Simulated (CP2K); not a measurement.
# B3H3O3 (SMILES B1OBOBO1) at AM1

What is the energy difference between two shapes of B3H3O3 at AM1? 

The calculation is run with CP2K 2026.2.

3 further runs of the same task are left out: 1 that didn't finish, 2 set aside as unsound or not needed.

**1. The structure to begin with**

B3H3O3: 9 atoms, total charge 0, spin state singlet. SMILES: `B1OBOBO1`. The shape is that of a PBE0-D4/def2-TZVP optimisation. This is one conformer, not always the lowest.

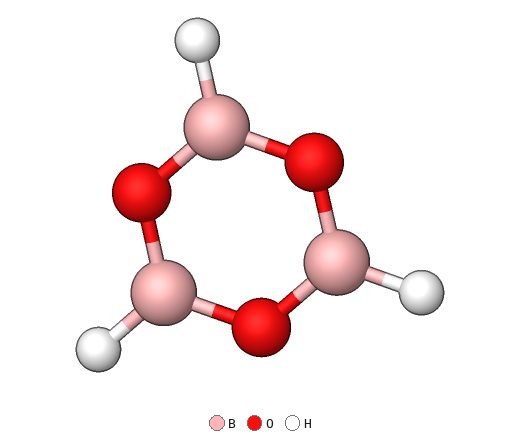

The structure, seen from a chosen angle (boron pink, oxygen red, hydrogen white).

**2. The energy at AM1**

The input, calc.inp:

```
&GLOBAL
  PROJECT calc
  RUN_TYPE ENERGY
  PRINT_LEVEL MEDIUM
&END GLOBAL

&FORCE_EVAL
  METHOD QS
  &DFT
    CHARGE 0
    MULTIPLICITY 1
    &QS
      METHOD AM1
      EPS_DEFAULT 1.0E-10
      &SE
        &COULOMB
          CUTOFF [angstrom] 50
          RC_RANGE [angstrom] 0
        &END COULOMB
        &EXCHANGE
          CUTOFF [angstrom] 50
          RC_RANGE [angstrom] 0
        &END EXCHANGE
      &END SE
    &END QS
    &POISSON
      PERIODIC NONE
      POISSON_SOLVER ANALYTIC
    &END POISSON
    &SCF
      SCF_GUESS ATOMIC
      EPS_SCF 1.0E-07
      MAX_SCF 100
      ADDED_MOS 4
      &DIAGONALIZATION
        ALGORITHM STANDARD
      &END DIAGONALIZATION
      &MIXING
        METHOD DIRECT_P_MIXING
        ALPHA 0.4
      &END MIXING
    &END SCF
    &PRINT
      &MOMENTS
        PERIODIC F
        REFERENCE COM
        MAX_MOMENT 1
      &END MOMENTS
      &MO ON
        ENERGIES T
        OCCUPATION_NUMBERS T
        NDIGITS 6
        &EACH
          QS_SCF 0
        &END EACH
        ADD_LAST NUMERIC
      &END MO
      &HIRSHFELD OFF
      &END HIRSHFELD
    &END PRINT
  &END DFT
  &SUBSYS
    &CELL
      ABC [angstrom] 13.7 14.2 12
      PERIODIC NONE
    &END CELL
    &COORD
      B      1.301600     0.115800    -0.424700
      O      0.612800    -1.053500    -0.624800
      B     -0.686900    -1.172700    -0.202300
      O     -1.297400    -0.115400     0.423200
      B     -0.614800     1.056900     0.626900
      O      0.684600     1.168900     0.201600
      H      2.429300     0.216200    -0.792600
      H     -1.281900    -2.188700    -0.377500
      H     -1.147300     1.972500     1.170100
    &END COORD
    &TOPOLOGY
      &CENTER_COORDINATES
      &END CENTER_COORDINATES
    &END TOPOLOGY
  &END SUBSYS
&END FORCE_EVAL
```

Run with:

```
OMP_NUM_THREADS=1 cp2k.psmp -i calc.inp > calc.out 2>&1
```

Log:

```text
CP2K| version string:                                       CP2K version 2026.2
[...]
 GLOBAL| Method name                                                        CP2K
[...]
 GLOBAL| Run type                                                         ENERGY
[...]
                             - Atoms:                                          9
[...]
                             - Spherical basis functions:                     27
[...]
 Number of electrons:                                                         30
[...]
     1 P_Mix/Diag. 0.40E+00    0.0     0.77422497       -36.4199002090 -3.64E+01
[...]
    18 DIIS/Diag.  0.21E-07    0.0     0.00000002       -44.7678873205 -1.78E-13
  *** SCF run converged in    18 steps ***
  Core-core repulsion energy [eV]:                           2371.72575300357403
  Core Hamiltonian energy [eV]:                             -1987.19819951128511
  Two-electron integral energy [eV]:                        -3205.44743963556175
  Electronic energy [eV]:                                   -3589.92191932906644
  Total energy [eV]:                                        -1218.19616632549196
  Atomic reference energy [eV]:                              1205.81939801668545
  Heat of formation [kcal/mol]:                              -285.41508020294424
[...]
 SE_DIPOLE| Moment [Debye]          0.00044713       0.00042644       0.00031605
 SE_DIPOLE| Derivative [a.u.]       0.00000000       0.00000000       0.00000000
 ENERGY| Total FORCE_EVAL ( QS ) energy [hartree]            -44.767887320511278
[...]
```

Wall time 0.22 s (1 thread of Arm Neoverse V2, shared host).

**3. The distorted shape at the same level**

The input, run.inp:

```
&FORCE_EVAL
  METHOD QS
  &DFT
    &QS
      METHOD AM1
      EPS_DEFAULT 1.0E-10
      &SE
        &COULOMB
          CUTOFF [angstrom] 50
          RC_RANGE [angstrom] 0
        &END COULOMB
        &EXCHANGE
          CUTOFF [angstrom] 50
          RC_RANGE [angstrom] 0
        &END EXCHANGE
      &END SE
    &END QS
    &POISSON
      PERIODIC NONE
      POISSON_SOLVER ANALYTIC
    &END POISSON
    &SCF
      SCF_GUESS ATOMIC
      EPS_SCF 1.0E-07
      MAX_SCF 100
      ADDED_MOS 4
      &DIAGONALIZATION
        ALGORITHM STANDARD
      &END DIAGONALIZATION
      &MIXING
        METHOD DIRECT_P_MIXING
        ALPHA 0.4
      &END MIXING
    &END SCF
    # extra output
    &PRINT
      &MOMENTS
        PERIODIC F
        REFERENCE COM
        MAX_MOMENT 1
      &END MOMENTS
      &MO ON
        ENERGIES T
        OCCUPATION_NUMBERS T
        NDIGITS 6
        &EACH
          QS_SCF 0
        &END EACH
        ADD_LAST NUMERIC
      &END MO
      &HIRSHFELD OFF
      &END HIRSHFELD
    &END PRINT
  &END DFT
  # structure
  &SUBSYS
    # vacuum box
    &CELL
      ABC 13.7 14.1 11.9
      PERIODIC NONE
    &END CELL
    &COORD
      B      1.267180     0.080638    -0.459398
      O      0.634896    -1.056174    -0.680930
      B     -0.689424    -1.223007    -0.173563
      O     -1.351088    -0.112906     0.427049
      B     -0.622329     1.071682     0.739415
      O      0.701283     1.147592     0.178021
      H      2.360690     0.207950    -0.795707
      H     -1.321369    -2.193404    -0.333329
      H     -1.150481     1.934431     1.107058
    &END COORD
    &TOPOLOGY
      &CENTER_COORDINATES
      &END CENTER_COORDINATES
    &END TOPOLOGY
  &END SUBSYS
&END FORCE_EVAL

&GLOBAL
  PROJECT run
  RUN_TYPE ENERGY
  PRINT_LEVEL MEDIUM
&END GLOBAL
```

Run with:

```
OMP_NUM_THREADS=1 cp2k.psmp -i run.inp > run.out 2>&1
```

Log:

```text
CP2K| version string:                                       CP2K version 2026.2
[...]
 GLOBAL| Method name                                                        CP2K
[...]
 GLOBAL| Run type                                                         ENERGY
[...]
                             - Atoms:                                          9
[...]
                             - Spherical basis functions:                     27
[...]
 Number of electrons:                                                         30
[...]
     1 P_Mix/Diag. 0.40E+00    0.0     0.79578791       -36.4795647441 -3.65E+01
[...]
    17 DIIS/Diag.  0.45E-07    0.0     0.00000009       -44.7374781243 -5.04E-13
  *** SCF run converged in    17 steps ***
  Core-core repulsion energy [eV]:                           2347.87159715401049
  Core Hamiltonian energy [eV]:                             -1988.04815624213757
  Two-electron integral energy [eV]:                        -3154.38426185199387
  Electronic energy [eV]:                                   -3565.24028716813427
  Total energy [eV]:                                        -1217.36869001412401
  Atomic reference energy [eV]:                              1205.81939801668545
  Heat of formation [kcal/mol]:                              -266.33302163301295
[...]
 SE_DIPOLE| Moment [Debye]          0.48406961       0.33935614      -0.53717870
 SE_DIPOLE| Derivative [a.u.]       0.00000000       0.00000000       0.00000000
 ENERGY| Total FORCE_EVAL ( QS ) energy [hartree]            -44.737478124281864
[...]
```

It took 0.22 s on 1 thread of Arm Neoverse V2, shared host.

**4. Outcome**

Level: AM1.

| quantity | value |
| --- | --- |
| first shape: total energy | -44.76789 Eh |
| first shape: dipole moment | 0.00 D |
| first shape: HOMO energy | -12.35 eV |
| first shape: LUMO energy | 1.54 eV |
| first shape: HOMO–LUMO gap | 13.88 eV |
| first shape: heat of formation | -285.4 kcal/mol |
| distorted shape: total energy | -44.73748 Eh |
| distorted shape: dipole moment | 0.80 D |
| distorted shape: HOMO energy | -12.12 eV |
| distorted shape: LUMO energy | 1.24 eV |
| distorted shape: HOMO–LUMO gap | 13.36 eV |
| distorted shape: heat of formation | -266.3 kcal/mol |
| energy change with the atoms displaced | 0.827 eV |

**Reading.** With the atoms displaced the energy rises by 0.83 eV (79.8 kJ/mol). The first shape isn't relaxed at this level, so the change isn't measured from a minimum.
